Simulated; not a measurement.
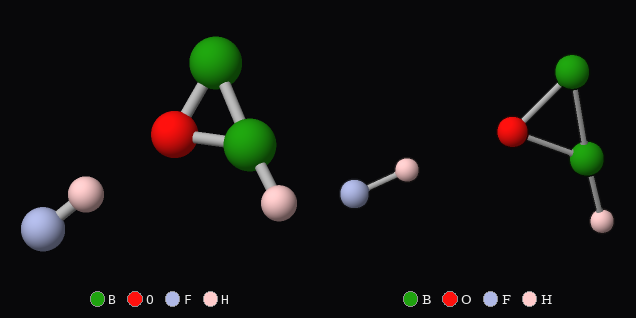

Figure made from data computed with an electronic-structure code.

Two views of one molecule.

The species is neutral and a spin doublet.

Give the formula.

Answer. B₂FH₂O, 6 atoms: 2 boron, 1 fluorine, 2 hydrogen and 1 oxygen. Judged by distances it falls into 2 fragments: B2HO, HF.

Give the symmetry (Schoenflies symbol).

Answer. Cs.

How many bonds of each kind are drawn?

Answer. 2 B–O, 1 F–H, 1 B–B, 1 B–H. Sticks follow a distance rule.

How many atoms are distinct by symmetry?

Answer. 6: 1 B, 1 O, 1 B, 1 F, 1 H, 1 H.

The PBE0-D4/def2-TZVP run behind this (6 atoms in its input) took 1.9 min of wall time on 2 threads of Arm Neoverse V1. The host was shared with other jobs. The program was a development build.
